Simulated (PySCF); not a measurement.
# H8NPSi2: NMR shifts at several levels of theory

Aim: compute the NMR shifts of H8NPSi2 (`N[SiH2]P[SiH3]`) at several levels, and see how far they spread and what each costs.

Computed with PySCF 2.14.0, with density-fitted response routines of our own, on a single molecule in the gas phase. Atoms are numbered from 0 throughout.

## 1. Starting geometry

12 atoms, charge 0, multiplicity 1; geometry from: PBE0-D3(BJ)/def2-SVP.

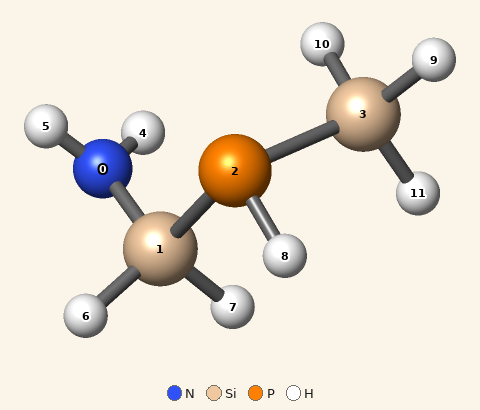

As it starts; nitrogen blue, silicon light orange, phosphorus orange, hydrogen white, atoms numbered.

## 2. Nuclear shieldings: PBE0/pcSseg-2

Job settings and geometry (Å):

```
{"job": {"kind": "nmr", "xc": "PBE0", "basis": "pcSseg-2", "pop": false}, "charge": 0, "multiplicity": 1}
N      1.988358     0.631896     0.766392
Si     1.213948    -0.701975    -0.008749
P     -0.463637    -0.057173    -1.412273
Si    -1.934403     0.427161     0.228751
H      1.555771     1.055389     1.579369
H      2.480314     1.325877     0.214820
H      2.203851    -1.425508    -0.861913
H      0.706061    -1.602841     1.070974
H     -0.961290    -1.376395    -1.657821
H     -3.243068     0.855788    -0.349970
H     -1.359602     1.571776     1.003671
H     -2.172603    -0.705652     1.177713
```

With the program's defaults for keys left out, this is: GIAO PBE0/pcSseg-2 NMR shielding, non-relativistic, gas phase.

Command:

```sh
$ OMP_NUM_THREADS=1 python probes_run.py task.json out
```

One launch serves the whole session: the jobs run in the order shown.

Output:

```text
coarse grid: 10896 points
cycle   1  E = -979.5162996796  dE = -8.713e-02  |g| = 4.274e-01  |ddm| = 2.464e+00
cycle   2  E = -979.4847342962  dE =  3.157e-02  |g| = 5.652e-01  |ddm| = 6.009e-01
cycle   3  E = -979.5529619196  dE = -6.823e-02  |g| = 5.891e-02  |ddm| = 3.639e-01
cycle   4  E = -979.5536710211  dE = -7.091e-04  |g| = 1.843e-02  |ddm| = 6.314e-02
cycle   5  E = -979.5537555066  dE = -8.449e-05  |g| = 5.057e-03  |ddm| = 2.632e-02
cycle   6  E = -979.5537622752  dE = -6.769e-06  |g| = 9.219e-04  |ddm| = 7.331e-03
final grid: 89752 points
cycle   7  E = -979.5657989301  dE = -4.501e-05  |g| = 5.320e-03  |ddm| = 2.289e-02
cycle   8  E = -979.5657925895  dE =  6.341e-06  |g| = 7.557e-03  |ddm| = 7.333e-03
cycle   9  E = -979.5658046561  dE = -1.207e-05  |g| = 4.047e-04  |ddm| = 4.403e-03
cycle  10  E = -979.5658046834  dE = -2.734e-08  |g| = 1.249e-04  |ddm| = 4.106e-04
cycle  11  E = -979.5658046865  dE = -3.097e-09  |g| = 3.786e-05  |ddm| = 1.432e-04
cycle  12  E = -979.5658046869  dE = -3.811e-10  |g| = 6.508e-06  |ddm| = 4.897e-05
converged SCF energy = -979.5658046869

GIAO shielding tensors (ppm)
atom      isotropic    diamagn.    paramagn.     s11        s22        s33       span
  0 N      254.616     323.730     -69.114    232.685    247.563    283.600     50.916
  1 Si     366.681     878.649    -511.968    315.044    374.075    410.924     95.880
  2 P      604.168     968.861    -364.693    526.537    569.072    716.896    190.359
  3 Si     415.654     879.697    -464.043    370.089    423.008    453.864     83.774
  4 H       30.783      32.632      -1.849     23.755     27.636     40.958     17.203
  5 H       31.235      31.305      -0.070     24.347     27.029     42.330     17.983
  6 H       25.794      28.843      -3.049     21.707     24.787     30.888      9.181
  7 H       25.911      30.064      -4.154     22.180     25.286     30.267      8.087
  8 H       30.222      30.415      -0.193     25.189     26.438     39.038     13.849
  9 H       26.999      28.548      -1.549     23.374     24.878     32.745      9.372
 10 H       27.289      30.407      -3.118     23.998     26.201     31.669      7.670
 11 H       27.006      29.508      -2.502     23.738     24.998     32.281      8.542
```

It took 34 s on 1 thread of Arm Neoverse V1, shared host; peak memory 1 GiB.

Shifts follow as δ = σ(reference) − σ, with reference shieldings (ppm) from runs at the same level and on the same kind of geometry: 1H TMS 31.25, 29Si TMS 341.3, 15N NH3 261.7, 31P H3PO4 296.6. The references are single molecules in the gas phase, so shifts against H2O, NH3, PH3, H3PO4 or CFCl3 are not on the usual liquid scales and can be off by tens of ppm. Atoms listed in one row are averaged.

```csv
atoms,environment,σ (ppm),δ (ppm)
"H6, H7","hydrogen on a silicon bonded to N, P",25.85,5.39
"H9, H10, H11",hydrogen on a silicon bonded to P,27.10,4.15
H8,hydrogen on a phosphorus bonded to 2 Si,30.22,1.02
"H4, H5",hydrogen on a nitrogen bonded to Si,31.01,0.24
N0,"nitrogen bonded to Si, 2 H",254.6,7.1
Si1,"silicon bonded to N, P, 2 H",366.7,-25.4
Si3,"silicon bonded to P, 3 H",415.7,-74.4
P2,"phosphorus bonded to 2 Si, H",604.2,-307.6
```

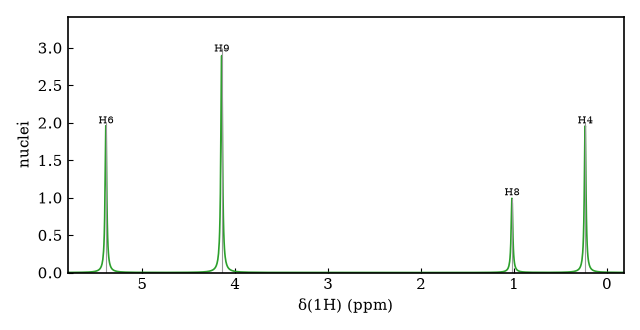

1H lines at the computed shifts, without couplings. Lines are broadened to a width of 0.02 ppm (Lorentzian).

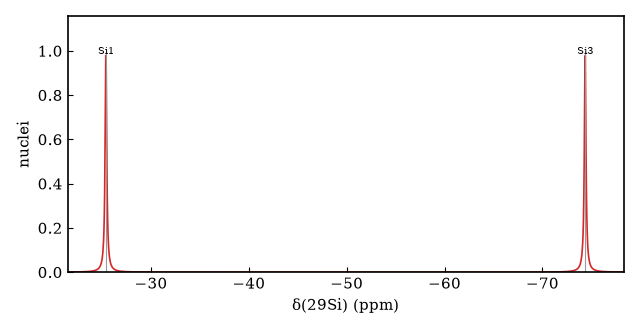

29Si lines at the computed shifts, without couplings. Lines are broadened to a width of 0.20 ppm (Lorentzian).

## 3. Nuclear shieldings: mPW1PW91/pcSseg-2

Same as in step 2 but for these lines:

```diff
@@ -1,2 +1,2 @@
-{"job": {"kind": "nmr", "xc": "PBE0", "basis": "pcSseg-2", "pop": false}, "charge": 0, "multiplicity": 1}
+{"job": {"kind": "nmr", "xc": "mPW1PW91", "basis": "pcSseg-2", "pop": false}, "charge": 0, "multiplicity": 1}
 N      1.988358     0.631896     0.766392
```

Method: GIAO mPW1PW91/pcSseg-2 NMR shielding, non-relativistic, gas phase.

Output:

```text
coarse grid: 10896 points
cycle   1  E = -979.9869165891  dE = -8.793e-02  |g| = 4.325e-01  |ddm| = 2.461e+00
cycle   2  E = -979.9544202293  dE =  3.250e-02  |g| = 5.748e-01  |ddm| = 6.087e-01
cycle   3  E = -980.0250676847  dE = -7.065e-02  |g| = 5.670e-02  |ddm| = 3.678e-01
cycle   4  E = -980.0257311308  dE = -6.634e-04  |g| = 1.917e-02  |ddm| = 6.432e-02
cycle   5  E = -980.0258236085  dE = -9.248e-05  |g| = 4.944e-03  |ddm| = 2.700e-02
cycle   6  E = -980.0258299543  dE = -6.346e-06  |g| = 9.389e-04  |ddm| = 7.157e-03
final grid: 89752 points
cycle   7  E = -980.0363321313  dE = -3.790e-05  |g| = 4.003e-03  |ddm| = 2.361e-02
cycle   8  E = -980.0363287964  dE =  3.335e-06  |g| = 5.657e-03  |ddm| = 5.655e-03
cycle   9  E = -980.0363355054  dE = -6.709e-06  |g| = 3.151e-04  |ddm| = 3.237e-03
cycle  10  E = -980.0363355237  dE = -1.839e-08  |g| = 1.334e-04  |ddm| = 4.112e-04
cycle  11  E = -980.0363355280  dE = -4.212e-09  |g| = 3.332e-05  |ddm| = 1.508e-04
cycle  12  E = -980.0363355282  dE = -2.810e-10  |g| = 5.569e-06  |ddm| = 3.975e-05
converged SCF energy = -980.0363355282

GIAO shielding tensors (ppm)
atom      isotropic    diamagn.    paramagn.     s11        s22        s33       span
  0 N      253.851     323.660     -69.809    231.872    246.875    282.807     50.935
  1 Si     365.485     878.799    -513.314    314.048    372.968    409.439     95.391
  2 P      600.360     969.057    -368.696    523.135    565.124    712.822    189.686
  3 Si     413.372     879.832    -466.459    368.110    420.409    451.598     83.488
  4 H       30.839      32.639      -1.800     23.838     27.704     40.975     17.136
  5 H       31.275      31.323      -0.048     24.411     27.100     42.313     17.902
  6 H       25.887      28.912      -3.025     21.817     24.877     30.968      9.151
  7 H       25.994      30.181      -4.187     22.280     25.365     30.337      8.057
  8 H       30.294      30.478      -0.184     25.282     26.535     39.066     13.784
  9 H       27.074      28.607      -1.533     23.473     24.960     32.791      9.318
 10 H       27.358      30.511      -3.153     24.074     26.280     31.720      7.646
 11 H       27.070      29.611      -2.541     23.812     25.083     32.314      8.502
```

Run time: 34 s. Hardware: 1 thread of Arm Neoverse V1, shared host; peak memory 1 GiB.

This run: δ N0 6.6, Si1 -25.5, Si3 -73.4, P2 -305.4, H6 5.35, H9 4.13 ppm (means over like atoms).

## 4. NMR shieldings: WP04/pcSseg-2

Same as in step 3 but for these lines:

```diff
@@ -1,2 +1,2 @@
-{"job": {"kind": "nmr", "xc": "mPW1PW91", "basis": "pcSseg-2", "pop": false}, "charge": 0, "multiplicity": 1}
+{"job": {"kind": "nmr", "xc": "WP04", "basis": "pcSseg-2", "pop": false}, "charge": 0, "multiplicity": 1}
 N      1.988358     0.631896     0.766392
```

Level: GIAO WP04/pcSseg-2 NMR shielding, non-relativistic, gas phase.

Output:

```text
coarse grid: 10896 points
cycle   1  E = -991.4459540960  dE = -8.847e-02  |g| = 7.084e-01  |ddm| = 2.474e+00
cycle   2  E = -991.2827278066  dE =  1.632e-01  |g| = 1.072e+00  |ddm| = 1.075e+00
cycle   3  E = -991.5424442462  dE = -2.597e-01  |g| = 1.248e-01  |ddm| = 7.389e-01
cycle   4  E = -991.5457778422  dE = -3.334e-03  |g| = 4.026e-02  |ddm| = 1.419e-01
cycle   5  E = -991.5461847554  dE = -4.069e-04  |g| = 1.116e-02  |ddm| = 5.738e-02
cycle   6  E = -991.5462210920  dE = -3.634e-05  |g| = 2.669e-03  |ddm| = 1.588e-02
cycle   7  E = -991.5462232287  dE = -2.137e-06  |g| = 5.022e-04  |ddm| = 3.238e-03
final grid: 89752 points
cycle   8  E = -991.5607581610  dE = -5.020e-05  |g| = 5.670e-03  |ddm| = 2.780e-02
cycle   9  E = -991.5607489522  dE =  9.209e-06  |g| = 8.559e-03  |ddm| = 7.545e-03
cycle  10  E = -991.5607641620  dE = -1.521e-05  |g| = 7.701e-04  |ddm| = 4.822e-03
cycle  11  E = -991.5607642715  dE = -1.096e-07  |g| = 1.928e-04  |ddm| = 7.162e-04
cycle  12  E = -991.5607642802  dE = -8.692e-09  |g| = 5.295e-05  |ddm| = 2.355e-04
cycle  13  E = -991.5607642810  dE = -8.079e-10  |g| = 1.207e-05  |ddm| = 6.972e-05
converged SCF energy = -991.5607642810

GIAO shielding tensors (ppm)
atom      isotropic    diamagn.    paramagn.     s11        s22        s33       span
  0 N      240.919     323.541     -82.621    217.550    237.309    267.899     50.349
  1 Si     354.159     881.054    -526.896    306.702    364.061    391.713     85.011
  2 P      548.112     972.455    -424.342    481.119    513.945    649.273    168.154
  3 Si     388.610     882.010    -493.400    345.802    391.696    428.331     82.529
  4 H       31.156      33.154      -1.999     24.587     28.212     40.668     16.082
  5 H       31.476      31.637      -0.161     24.998     27.681     41.749     16.751
  6 H       26.950      29.596      -2.646     23.093     25.898     31.858      8.765
  7 H       26.981      31.388      -4.407     23.461     26.285     31.197      7.736
  8 H       30.973      31.413      -0.439     26.331     27.595     38.994     12.663
  9 H       27.935      29.229      -1.294     24.624     25.905     33.276      8.652
 10 H       28.208      31.780      -3.572     25.070     27.231     32.322      7.252
 11 H       27.855      30.761      -2.906     24.786     26.033     32.745      7.959
```

Wall time 36 s (1 thread of Arm Neoverse V1, shared host); peak memory 1 GiB.

Key values: δ N0 3.8, Si1 -26.2, Si3 -60.6, P2 -260.4, H6 4.65, H9 3.61 ppm (means over like atoms).

## 5. NMR shieldings: B97-2/pcSseg-2

Same as in step 4 but for these lines:

```diff
@@ -1,2 +1,2 @@
-{"job": {"kind": "nmr", "xc": "WP04", "basis": "pcSseg-2", "pop": false}, "charge": 0, "multiplicity": 1}
+{"job": {"kind": "nmr", "xc": "B97-2", "basis": "pcSseg-2", "pop": false}, "charge": 0, "multiplicity": 1}
 N      1.988358     0.631896     0.766392
```

With the program's defaults for keys left out, this is: GIAO B97-2/pcSseg-2 NMR shielding, non-relativistic, gas phase.

Output:

```text
coarse grid: 10896 points
cycle   1  E = -979.9862497913  dE = -9.021e-02  |g| = 4.329e-01  |ddm| = 2.470e+00
cycle   2  E = -979.9468625214  dE =  3.939e-02  |g| = 6.024e-01  |ddm| = 6.426e-01
cycle   3  E = -980.0261145979  dE = -7.925e-02  |g| = 5.400e-02  |ddm| = 3.931e-01
cycle   4  E = -980.0267529582  dE = -6.384e-04  |g| = 2.168e-02  |ddm| = 7.188e-02
cycle   5  E = -980.0268775099  dE = -1.246e-04  |g| = 4.571e-03  |ddm| = 2.968e-02
cycle   6  E = -980.0268830486  dE = -5.539e-06  |g| = 1.150e-03  |ddm| = 7.045e-03
final grid: 89752 points
cycle   7  E = -980.0355883361  dE = -5.775e-05  |g| = 4.771e-03  |ddm| = 2.673e-02
cycle   8  E = -980.0355890953  dE = -7.591e-07  |g| = 2.025e-03  |ddm| = 3.462e-03
cycle   9  E = -980.0355895990  dE = -5.037e-07  |g| = 9.289e-04  |ddm| = 2.304e-03
cycle  10  E = -980.0355898092  dE = -2.102e-07  |g| = 1.426e-04  |ddm| = 8.024e-04
cycle  11  E = -980.0355898122  dE = -3.052e-09  |g| = 6.272e-05  |ddm| = 1.233e-04
cycle  12  E = -980.0355898132  dE = -9.695e-10  |g| = 1.110e-05  |ddm| = 6.454e-05
converged SCF energy = -980.0355898132

GIAO shielding tensors (ppm)
atom      isotropic    diamagn.    paramagn.     s11        s22        s33       span
  0 N      253.359     323.539     -70.179    231.188    247.050    281.841     50.653
  1 Si     373.319     878.923    -505.603    323.539    380.415    416.003     92.465
  2 P      601.876     969.380    -367.505    527.038    566.832    711.757    184.719
  3 Si     418.933     879.942    -461.009    374.651    425.496    456.651     82.000
  4 H       30.917      32.753      -1.836     23.976     27.805     40.970     16.994
  5 H       31.346      31.397      -0.051     24.535     27.212     42.291     17.755
  6 H       26.019      29.015      -2.995     21.969     25.010     31.079      9.110
  7 H       26.124      30.354      -4.230     22.429     25.492     30.450      8.021
  8 H       30.374      30.638      -0.264     25.402     26.654     39.065     13.662
  9 H       27.186      28.712      -1.526     23.618     25.094     32.846      9.229
 10 H       27.473      30.708      -3.235     24.220     26.405     31.794      7.574
 11 H       27.177      29.781      -2.604     23.953     25.205     32.374      8.421
```

Wall time 35 s (1 thread of Arm Neoverse V1, shared host); peak memory 1 GiB.

In short: δ N0 6.2, Si1 -25.7, Si3 -71.3, P2 -298.7, H6 5.29, H9 4.08 ppm (means over like atoms).

## 6. Shielding tensors: BHandHLYP/pcSseg-2

Same as in step 5 but for these lines:

```diff
@@ -1,2 +1,2 @@
-{"job": {"kind": "nmr", "xc": "B97-2", "basis": "pcSseg-2", "pop": false}, "charge": 0, "multiplicity": 1}
+{"job": {"kind": "nmr", "xc": "BHandHLYP", "basis": "pcSseg-2", "pop": false}, "charge": 0, "multiplicity": 1}
 N      1.988358     0.631896     0.766392
```

Method: GIAO BHandHLYP/pcSseg-2 NMR shielding, non-relativistic, gas phase.

Output:

```text
coarse grid: 10896 points
cycle   1  E = -979.9243512436  dE = -1.112e-01  |g| = 3.847e-01  |ddm| = 2.428e+00
cycle   2  E = -979.9342349269  dE = -9.884e-03  |g| = 3.545e-01  |ddm| = 4.679e-01
cycle   3  E = -979.9600181877  dE = -2.578e-02  |g| = 4.847e-02  |ddm| = 2.202e-01
cycle   4  E = -979.9605568851  dE = -5.387e-04  |g| = 1.504e-02  |ddm| = 4.903e-02
cycle   5  E = -979.9606139391  dE = -5.705e-05  |g| = 3.991e-03  |ddm| = 1.885e-02
cycle   6  E = -979.9606180126  dE = -4.074e-06  |g| = 5.291e-04  |ddm| = 5.406e-03
final grid: 89752 points
cycle   7  E = -979.9682719536  dE = -1.175e-05  |g| = 2.102e-03  |ddm| = 1.177e-02
cycle   8  E = -979.9682720606  dE = -1.070e-07  |g| = 1.901e-03  |ddm| = 2.587e-03
cycle   9  E = -979.9682727566  dE = -6.959e-07  |g| = 2.525e-04  |ddm| = 1.054e-03
cycle  10  E = -979.9682727698  dE = -1.327e-08  |g| = 7.226e-05  |ddm| = 2.298e-04
cycle  11  E = -979.9682727712  dE = -1.415e-09  |g| = 1.793e-05  |ddm| = 9.791e-05
cycle  12  E = -979.9682727714  dE = -1.189e-10  |g| = 4.575e-06  |ddm| = 2.439e-05
converged SCF energy = -979.9682727714

GIAO shielding tensors (ppm)
atom      isotropic    diamagn.    paramagn.     s11        s22        s33       span
  0 N      255.059     323.143     -68.084    232.772    249.395    283.010     50.238
  1 Si     371.564     877.085    -505.522    323.730    378.567    412.394     88.665
  2 P      595.281     968.448    -373.167    517.019    559.507    709.317    192.298
  3 Si     415.489     878.300    -462.811    371.599    421.988    452.879     81.280
  4 H       30.935      32.960      -2.025     23.914     27.688     41.204     17.289
  5 H       31.331      31.625      -0.294     24.443     27.108     42.443     18.000
  6 H       26.313      28.977      -2.665     22.275     25.231     31.432      9.156
  7 H       26.413      30.171      -3.758     22.741     25.729     30.770      8.029
  8 H       30.655      30.830      -0.175     25.699     26.930     39.336     13.637
  9 H       27.363      28.700      -1.337     23.774     25.241     33.073      9.298
 10 H       27.653      30.584      -2.930     24.322     26.587     32.051      7.729
 11 H       27.364      29.696      -2.332     24.113     25.438     32.540      8.427
```

Wall time 34 s (1 thread of Arm Neoverse V1, shared host); peak memory 1 GiB.

Key values: δ N0 4.7, Si1 -25.8, Si3 -69.7, P2 -291.7, H6 5.09, H9 3.99 ppm (means over like atoms).

## 7. Nuclear shieldings: CAM-B3LYP/pcSseg-2

Same as in step 6 but for these lines:

```diff
@@ -1,2 +1,2 @@
-{"job": {"kind": "nmr", "xc": "BHandHLYP", "basis": "pcSseg-2", "pop": false}, "charge": 0, "multiplicity": 1}
+{"job": {"kind": "nmr", "xc": "CAM-B3LYP", "basis": "pcSseg-2", "pop": false}, "charge": 0, "multiplicity": 1}
 N      1.988358     0.631896     0.766392
```

Level: GIAO CAM-B3LYP/pcSseg-2 NMR shielding, non-relativistic, gas phase.

Output:

```text
coarse grid: 10896 points
cycle   1  E = -979.9486233336  dE = -1.156e-01  |g| = 4.293e-01  |ddm| = 2.434e+00
cycle   2  E = -979.9493064466  dE = -6.831e-04  |g| = 4.529e-01  |ddm| = 5.213e-01
cycle   3  E = -979.9900622027  dE = -4.076e-02  |g| = 4.954e-02  |ddm| = 2.554e-01
cycle   4  E = -979.9906037467  dE = -5.415e-04  |g| = 1.811e-02  |ddm| = 5.429e-02
cycle   5  E = -979.9906821022  dE = -7.836e-05  |g| = 4.394e-03  |ddm| = 2.070e-02
cycle   6  E = -979.9906868708  dE = -4.769e-06  |g| = 6.194e-04  |ddm| = 6.376e-03
final grid: 89752 points
cycle   7  E = -980.0020236736  dE = -1.907e-05  |g| = 2.951e-03  |ddm| = 1.286e-02
cycle   8  E = -980.0020235030  dE =  1.705e-07  |g| = 2.946e-03  |ddm| = 3.298e-03
cycle   9  E = -980.0020251074  dE = -1.604e-06  |g| = 3.820e-04  |ddm| = 1.492e-03
cycle  10  E = -980.0020251343  dE = -2.689e-08  |g| = 9.067e-05  |ddm| = 3.050e-04
cycle  11  E = -980.0020251364  dE = -2.059e-09  |g| = 2.201e-05  |ddm| = 1.235e-04
cycle  12  E = -980.0020251366  dE = -1.680e-10  |g| = 5.933e-06  |ddm| = 3.075e-05
converged SCF energy = -980.0020251366

GIAO shielding tensors (ppm)
atom      isotropic    diamagn.    paramagn.     s11        s22        s33       span
  0 N      254.108     322.714     -68.606    231.461    248.557    282.308     50.847
  1 Si     355.474     877.779    -522.305    303.473    363.275    399.675     96.202
  2 P      583.646     968.591    -384.946    503.735    548.749    698.453    194.718
  3 Si     403.832     879.029    -475.197    357.563    410.545    443.388     85.824
  4 H       30.875      32.931      -2.056     23.941     27.740     40.943     17.001
  5 H       31.303      31.620      -0.317     24.509     27.149     42.250     17.741
  6 H       26.042      28.852      -2.811     21.998     25.047     31.080      9.082
  7 H       26.160      29.956      -3.796     22.480     25.555     30.446      7.967
  8 H       30.467      30.593      -0.127     25.568     26.823     39.009     13.440
  9 H       27.175      28.576      -1.401     23.598     25.088     32.838      9.239
 10 H       27.465      30.337      -2.872     24.182     26.413     31.801      7.619
 11 H       27.191      29.489      -2.298     23.979     25.259     32.336      8.356
```

It took 48 s on 1 thread of Arm Neoverse V1, shared host; peak memory 1.3 GiB.

In short: δ N0 7.7, Si1 -26.5, Si3 -74.9, P2 -299.9, H6 5.24, H9 4.06 ppm (means over like atoms).

## 8. Shielding tensors: wB97X-D/pcSseg-2

Same as in step 7 but for these lines:

```diff
@@ -1,2 +1,2 @@
-{"job": {"kind": "nmr", "xc": "CAM-B3LYP", "basis": "pcSseg-2", "pop": false}, "charge": 0, "multiplicity": 1}
+{"job": {"kind": "nmr", "xc": "wB97X-D", "basis": "pcSseg-2", "pop": false}, "charge": 0, "multiplicity": 1}
 N      1.988358     0.631896     0.766392
```

With the program's defaults for keys left out, this is: GIAO wB97X-D/pcSseg-2 NMR shielding, non-relativistic, gas phase.

Output:

```text
coarse grid: 10896 points
cycle   1  E = -979.9217260763  dE = -1.338e-01  |g| = 4.191e-01  |ddm| = 2.445e+00
cycle   2  E = -979.9348984382  dE = -1.317e-02  |g| = 3.850e-01  |ddm| = 4.749e-01
cycle   3  E = -979.9640950766  dE = -2.920e-02  |g| = 4.460e-02  |ddm| = 2.131e-01
cycle   4  E = -979.9646355836  dE = -5.405e-04  |g| = 1.706e-02  |ddm| = 5.554e-02
cycle   5  E = -979.9647153186  dE = -7.974e-05  |g| = 4.197e-03  |ddm| = 2.095e-02
cycle   6  E = -979.9647212062  dE = -5.888e-06  |g| = 7.780e-04  |ddm| = 7.529e-03
final grid: 89752 points
cycle   7  E = -979.9835869145  dE = -1.293e-04  |g| = 6.408e-03  |ddm| = 2.947e-02
cycle   8  E = -979.9835885037  dE = -1.589e-06  |g| = 6.180e-03  |ddm| = 7.022e-03
cycle   9  E = -979.9835956058  dE = -7.102e-06  |g| = 5.422e-04  |ddm| = 2.910e-03
cycle  10  E = -979.9835956982  dE = -9.240e-08  |g| = 2.469e-04  |ddm| = 7.729e-04
cycle  11  E = -979.9835957129  dE = -1.469e-08  |g| = 4.283e-05  |ddm| = 3.007e-04
cycle  12  E = -979.9835957140  dE = -1.075e-09  |g| = 1.405e-05  |ddm| = 1.052e-04
cycle  13  E = -979.9835957142  dE = -1.496e-10  |g| = 2.702e-06  |ddm| = 5.064e-05
converged SCF energy = -979.9835957142

GIAO shielding tensors (ppm)
atom      isotropic    diamagn.    paramagn.     s11        s22        s33       span
  0 N      254.734     323.523     -68.789    232.602    248.559    283.040     50.439
  1 Si     367.233     878.443    -511.210    316.352    373.910    411.436     95.084
  2 P      601.152     969.129    -367.978    522.316    566.401    714.738    192.421
  3 Si     414.287     879.509    -465.222    369.977    421.125    451.759     81.782
  4 H       30.889      32.781      -1.892     23.902     27.726     41.040     17.138
  5 H       31.289      31.371      -0.081     24.436     27.097     42.335     17.899
  6 H       26.046      28.928      -2.882     21.999     25.018     31.121      9.122
  7 H       26.162      30.204      -4.042     22.477     25.527     30.482      8.005
  8 H       30.442      30.653      -0.211     25.430     26.682     39.214     13.784
  9 H       27.155      28.585      -1.429     23.551     25.023     32.893      9.342
 10 H       27.427      30.510      -3.083     24.107     26.347     31.826      7.719
 11 H       27.176      29.644      -2.468     23.908     25.242     32.378      8.470
```

Wall time 47 s (1 thread of Arm Neoverse V1, shared host); peak memory 1.2 GiB.

This run: δ N0 5.3, Si1 -26.5, Si3 -73.6, P2 -308.1, H6 5.25, H9 4.10 ppm (means over like atoms).

(Part 1 of 2 ends here.)
